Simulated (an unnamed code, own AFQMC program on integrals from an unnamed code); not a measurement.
# The oxygen atom (triplet): AFQMC on the coupled-cluster ladder, def2-TZVP, part 2 of 2

unnamed code, Gaussian basis, and an in-house AFQMC program on its integrals; all values are calculated; def2-TZVP, frozen cores. The steps go on from the part before.

## Step 14: Phaseless AFQMC, CISD trial on UHF

It reads the integrals that the CCSD(T) run on this determinant wrote.

Command:

```
$ afqmc ham --method phaseless --trial cisd --walkers 4000 --populations 20 --least-time 60 --time-step 0.005 --steps-per-block 50 --equilibration-blocks 28 --max-blocks 4000 --target-error 9e-05 --factor-cut 1e-05 --start spin_pure --seed 6552 --release-times 0.24,0.5,1,1.5 --release-step 0.02 --release-every 3 --taylor-order 6
```

The program printed:

```text
orbitals 30  electrons 4 2  factors 200 of 200
reference energy -74.81562508 Eh
CCSD correlation -0.15827391 Eh in 9 cycles, weight of the determinant in the CISD state 0.9633
energy of the start -74.973823 Eh
 block  time / (1/Eh)  mean weight  energy / Eh
     1     0.250  0.9998  -74.974542
     2     0.500  1.0002  -74.975761
     3     0.750  0.9999  -74.976479
     4     1.000  0.9998  -74.976961
     5     1.250  0.9999  -74.976923
     6     1.500  0.9997  -74.976808
     7     1.750  0.9998  -74.976907
     8     2.000  1.0002  -74.977023
     9     2.250  1.0000  -74.977073
    10     2.500  0.9998  -74.977149
    11     2.750  0.9995  -74.977186
    12     3.000  0.9998  -74.977206
    13     3.250  1.0003  -74.977183
    14     3.500  1.0000  -74.977062
    15     3.750  1.0001  -74.977049
    16     4.000  1.0001  -74.976999
    17     4.250  1.0002  -74.977228
    18     4.500  0.9999  -74.976858
    19     4.750  0.9999  -74.976815
    20     5.000  0.9994  -74.977129
    21     5.250  0.9999  -74.977047
    22     5.500  0.9998  -74.977389
    23     5.750  1.0001  -74.977200
    24     6.000  0.9998  -74.977191
    25     6.250  0.9999  -74.977325
    26     6.500  1.0000  -74.977296
    27     6.750  0.9998  -74.977171
    28     7.000  0.9996  -74.977175
    29     7.250  0.9997  -74.976879
    30     7.500  0.9996  -74.977275
    31     7.750  0.9999  -74.976981
    32     8.000  1.0000  -74.976680
    33     8.250  0.9996  -74.976650
    34     8.500  1.0001  -74.976936
    35     8.750  1.0003  -74.976763
    36     9.000  1.0000  -74.976785
    37     9.250  1.0001  -74.977091
    38     9.500  0.9997  -74.976801
    39     9.750  1.0001  -74.976930
    40    10.000  1.0004  -74.977114
    41    10.250  0.9997  -74.977154
    42    10.500  0.9998  -74.977202
    43    10.750  0.9999  -74.977032
    44    11.000  1.0000  -74.977038
    45    11.250  1.0001  -74.977141
    46    11.500  1.0001  -74.976955
    47    11.750  1.0002  -74.976678
    48    12.000  0.9998  -74.976758
    49    12.250  1.0001  -74.976778
    50    12.500  0.9999  -74.976736
    51    12.750  1.0002  -74.976904
    52    13.000  1.0005  -74.977077
    53    13.250  0.9999  -74.977045
    54    13.500  0.9996  -74.977045
    55    13.750  1.0002  -74.977044
    56    14.000  1.0000  -74.977120
    57    14.250  1.0000  -74.976816
    58    14.500  0.9997  -74.976696
    59    14.750  1.0000  -74.976892
    60    15.000  1.0002  -74.976850
    61    15.250  0.9994  -74.976944
    62    15.500  1.0000  -74.976858
    63    15.750  0.9995  -74.976708
    64    16.000  0.9995  -74.976730
    65    16.250  1.0000  -74.976641
    66    16.500  0.9999  -74.976978
    67    16.750  1.0004  -74.976822
    68    17.000  1.0000  -74.976912
    69    17.250  0.9998  -74.977129
    70    17.500  0.9997  -74.976781
    71    17.750  0.9999  -74.976682
    72    18.000  0.9999  -74.976849
    73    18.250  0.9999  -74.977002
    74    18.500  0.9999  -74.976988
    75    18.750  1.0003  -74.977131
    76    19.000  1.0000  -74.976821
    77    19.250  1.0000  -74.976914
    78    19.500  0.9999  -74.976890
error from the spread of 20 populations
released: time / (1/Eh)  energy / Eh  error  mean overlap
  0.24  -74.977040  0.000045  0.9994
  0.50  -74.977075  0.000031  0.9998
  1.00  -74.977059  0.000039  0.9994
  1.50  -74.976827  0.000239  0.9945
energy -74.976913 +/- 0.000031 Eh
```

Hardware: 1 × NVIDIA H100 80GB HBM3 with 2 threads of AMD EPYC 7R13 (Zen 3), shared host.

Energy -2040.2257 ± 0.0008 eV. Caveats: constraint bias not in the error.

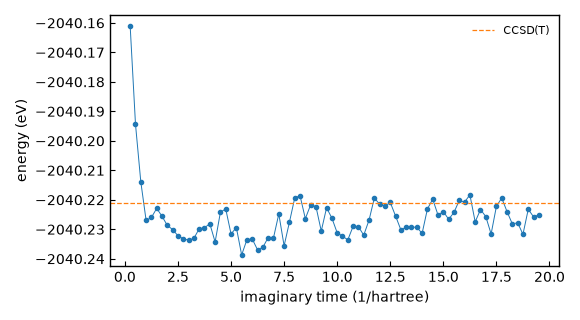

Block energies along the walk.

## Step 15: Phaseless AFQMC, single-determinant trial on UHF

It reads the integrals that the CCSD(T) run on this determinant wrote.

Command:

```
$ afqmc ham --method phaseless --trial hf --walkers 4000 --populations 20 --least-time 40 --time-step 0.005 --steps-per-block 20 --equilibration-blocks 112 --max-blocks 4000 --target-error 0.00045 --factor-cut 1e-05 --start spin_pure --seed 7560 --taylor-order 6
```

The program printed:

```text
orbitals 30  electrons 4 2  factors 200 of 200
reference energy -74.81562508 Eh
CCSD correlation -0.15827391 Eh in 9 cycles, weight of the determinant in the CISD state 0.9633
energy of the start -74.815809 Eh
 block  time / (1/Eh)  mean weight  energy / Eh
     1     0.100  1.0014  -74.883867
     2     0.200  1.0013  -74.916366
     3     0.300  1.0016  -74.936754
     4     0.400  1.0012  -74.949135
     5     0.500  1.0009  -74.957541
     6     0.600  1.0008  -74.963222
     7     0.700  1.0005  -74.967174
     8     0.800  1.0003  -74.972286
     9     0.900  1.0003  -74.973033
    10     1.000  0.9998  -74.974453
    13     1.300  1.0002  -74.974656
    17     1.700  0.9998  -74.975688
    21     2.100  1.0000  -74.981532
    25     2.500  1.0001  -74.979213
    29     2.900  1.0001  -74.979368
    33     3.300  0.9997  -74.980110
    37     3.700  0.9995  -74.974099
    41     4.100  1.0002  -74.977884
    45     4.500  1.0001  -74.976056
    49     4.900  1.0000  -74.978201
    53     5.300  0.9999  -74.974735
    57     5.700  1.0003  -74.977916
    61     6.100  0.9999  -74.977873
    65     6.500  0.9997  -74.973297
    69     6.900  0.9999  -74.976301
    73     7.300  1.0000  -74.976846
    77     7.700  0.9996  -74.975961
    81     8.100  0.9998  -74.977717
    85     8.500  1.0001  -74.978201
    89     8.900  1.0001  -74.976190
    93     9.300  0.9996  -74.976062
    97     9.700  0.9996  -74.972690
   101    10.100  0.9998  -74.975848
   105    10.500  1.0000  -74.977856
   109    10.900  0.9999  -74.973788
   113    11.300  1.0005  -74.972715
   117    11.700  0.9995  -74.974595
   121    12.100  0.9997  -74.971883
   125    12.500  0.9996  -74.971555
   129    12.900  1.0001  -74.975380
   133    13.300  0.9999  -74.976268
   137    13.700  1.0000  -74.972799
   141    14.100  0.9999  -74.967845
   145    14.500  0.9998  -74.973519
   149    14.900  1.0001  -74.973967
   153    15.300  1.0004  -74.973764
   157    15.700  0.9995  -74.974113
   161    16.100  0.9997  -74.972910
   165    16.500  0.9997  -74.971117
   169    16.900  1.0000  -74.970894
   173    17.300  0.9999  -74.975992
   177    17.700  0.9998  -74.974966
   181    18.100  0.9995  -74.971895
   185    18.500  0.9992  -74.975301
   189    18.900  1.0001  -74.975379
error from the spread of 20 populations
energy -74.973539 +/- 0.000395 Eh
```

Hardware: 1 × NVIDIA H100 80GB HBM3 with 2 threads of AMD EPYC 7R13 (Zen 3), shared host.

Energy -2040.1339 ± 0.0107 eV. Caveats: constraint bias not in the error.

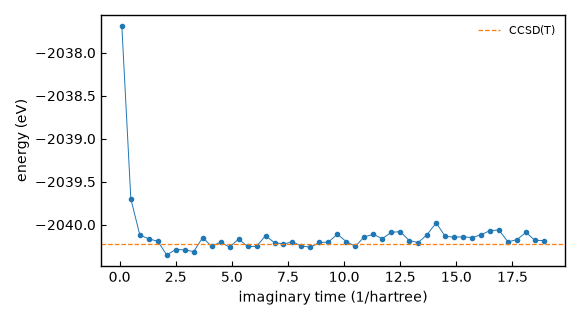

Block energies along the walk.

## Step 16: Free-projection AFQMC, CISD trial on UHF

It reads the integrals that the CCSD(T) run on this determinant wrote.

Command:

```
$ afqmc ham --method free --trial cisd --walkers 4000 --time-step 0.03 --max-blocks 4000 --target-error 0.00018 --factor-cut 1e-05 --seed 8690 --times 0,0.3,0.6,1.2,1.8,2.4,3.6,4.8,6 --taylor-order 8
```

The program printed:

```text
orbitals 30  electrons 4 2  factors 200 of 200
reference energy -74.81562508 Eh
CCSD correlation -0.15827391 Eh in 9 cycles, weight of the determinant in the CISD state 0.9633
repeat  energy at the last time / Eh  error
    10  -74.977144  0.000101
    20  -74.977152  0.000072
    30  -74.977111  0.000062
time / (1/Eh)  energy / Eh  error  mean overlap
  0.00  -74.973918  0.000007  1.0381
  0.30  -74.976623  0.000014  1.0357
  0.60  -74.976973  0.000015  1.0333
  1.20  -74.977081  0.000020  1.0297
  1.80  -74.977120  0.000022  1.0261
  2.40  -74.977127  0.000025  1.0233
  3.60  -74.977144  0.000034  1.0199
  4.80  -74.977222  0.000045  1.0078
  6.00  -74.977110  0.000060  1.0124
energy -74.977110 +/- 0.000060 Eh
```

Energy -2040.2311 ± 0.0016 eV. Caveats: remainder of the start not in the error.

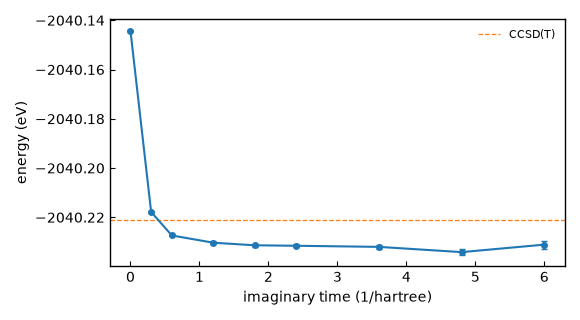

Energy against projection time, with error bars.

## Step 17: AFQMC on the ladder

The full CI on restricted orbitals is not used as the yardstick for these unrestricted rows.

On the UHF determinant, counted from CCSDTQ (a yardstick, not exact):

```csv
level,energy (eV),from CCSDTQ (meV),statistical error (meV)
HF,-2035.8369,+4394.5,
MP2,-2039.6918,+539.5,
CCSD,-2040.1437,+87.7,
CCSD(T),-2040.2212,+10.2,
CCSDT(Q),-2040.2314,0.0,
CCSDTQ,-2040.2314,0.0,
"Phaseless AFQMC, CISD trial, step 0.005, 4000 walkers",-2040.2257,+5.7,0.8
"Phaseless AFQMC, single-determinant trial, step 0.005, 4000 walkers",-2040.1339,+97.4,10.7
"Free-projection AFQMC, CISD trial, step 0.03, 4000 walkers",-2040.2311,+0.3,1.6
```

The functionals' totals stand on their own zeros and serve differences with other points: PBE -2041.117 eV; r2SCAN -2042.449 eV; PBE0 -2041.360 eV; B3LYP -2043.474 eV; wB97M-V -2042.954 eV; B2PLYP -2042.266 eV.

## Step 18: Summary of results

What follows sums up all 2 parts.

| quantity | value |
| --- | --- |
| CCSD(T) on UHF from CCSDTQ | +10.2 meV |
| Phaseless AFQMC, CISD trial on UHF from CCSDTQ | +5.7 ± 0.8 meV |
| Phaseless AFQMC, single-determinant trial on UHF from CCSDTQ | +97.4 ± 10.7 meV |
| Free-projection AFQMC, CISD trial on UHF from CCSDTQ | +0.3 ± 1.6 meV |

What this shows: On UHF the phaseless walk with the CISD trial lies +5.7 meV from CCSDTQ, 7 times its error bar. A single-determinant trial moves the result by +91.8 meV. Free projection has no constraint; at the last time it gives +0.3 ± 1.6 meV, and from a start that isn't spin pure other spins can mix in. Error bars are statistical and leave out the constraint, the time step and what remains of the start.
